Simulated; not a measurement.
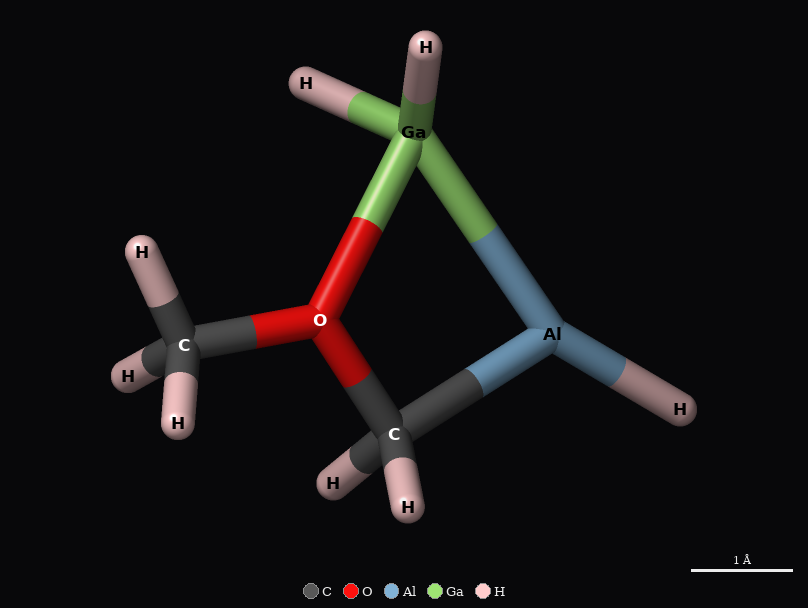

The structure as it stands in the input.

Input file:

```yaml
crystal:
  periodic: [false, false, false]
  atoms:
    - {symbol: C, position_ang: [-0.481696, 0.578045, 1.588608]}
    - {symbol: O, position_ang: [0.125622, 0.233503, 0.360870]}
    - {symbol: C, position_ang: [0.410612, -1.175915, 0.177429]}
    - {symbol: Al, position_ang: [0.745508, -1.141123, -1.804219]}
    - {symbol: Ga, position_ang: [-0.087656, 1.194031, -1.629092]}
    - {symbol: H, position_ang: [0.160427, 0.278892, 2.422957]}
    - {symbol: H, position_ang: [-1.456420, 0.087800, 1.687808]}
    - {symbol: H, position_ang: [-0.615156, 1.659724, 1.601122]}
    - {symbol: H, position_ang: [1.213214, -1.467409, 0.865524]}
    - {symbol: H, position_ang: [-0.481111, -1.758176, 0.453719]}
    - {symbol: H, position_ang: [1.282276, -2.420040, -2.588497]}
    - {symbol: H, position_ang: [0.833109, 2.466851, -1.469962]}
    - {symbol: H, position_ang: [-1.648737, 1.463816, -1.666237]}
basis:
  gaussian: {orbitals: "6-31G*"}
hamiltonian: {xc: {name: r2SCAN}}
correlation: {method: rpa}
md: {timestep: 1 fs, n_steps: 20, ensemble: nve, temperature: 500, initial_velocities: maxwell_boltzmann, seed: 209}
```

Command:

```sh
dft run in.yaml --threads 2 --pin off --events-out ev --progress --plain --max-ram 31744MiB --backend cpu
```

Output:

```
Error: forces are implemented only for Hartree–Fock and Kohn–Sham states of molecules, for MP2, coupled cluster and FCI on these and for active spaces without a correction or with SC-NEVPT2: ask for no forces
```

The input was rejected before any iteration.

Timing: the run behind this (13 atoms in its input) lasted 0.05 s of wall time on 2 threads of AMD EPYC 7R13. The host was shared, so the time is rough. The program was a development build.
